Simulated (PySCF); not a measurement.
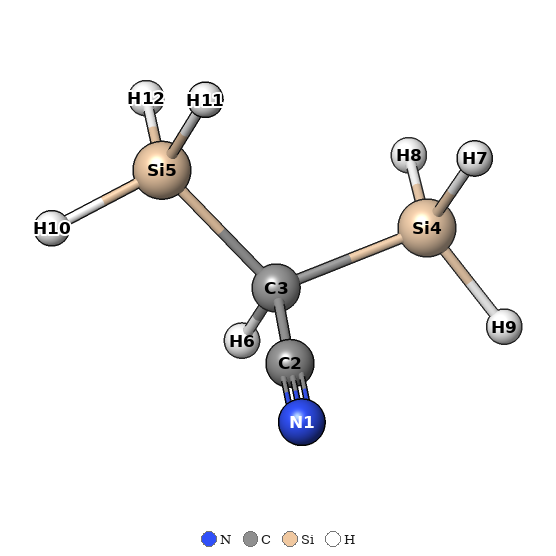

The computed structure is the end point of a GFN2-xTB optimisation. No frequency run is at hand to confirm it as a minimum. Method: B3LYP/pcJ-1 indirect spin-spin coupling, non-relativistic, gas phase (PySCF 2.14.0). Isotopes: 13C, 1H, 15N, 29Si.

Give the spin–spin coupling constants of these pairs, with the number of bonds between them: N1/C2, Si4/H7, Si4/H9, Si4/H8, C2/Si5, N1/Si5, N1/Si4, Si4/H12, Si5/H9, Si5/H7.

```
    pair  bonds apart  J (Hz)
  N1, C2            1   −21.1
 Si4, H7            1  −228.9
 Si4, H9            1  −231.4
 Si4, H8            1  −212.2
 C2, Si5            2     5.7
 N1, Si5            3     1.0
 N1, Si4            3     1.0
Si4, H12            3    −1.1
 Si5, H9            3    −9.9
 Si5, H7            3    −1.8
```

The geometry is semi-empirical. Around Si such bond lengths and angles can be off by a tenth of an ångström or more and by several degrees, and values that hang on the shape move with them.

Run time: the B3LYP/pcJ-1 indirect spin-spin coupling run behind this (12 atoms in its input) took 80 s of wall time on one thread (processor not recorded).
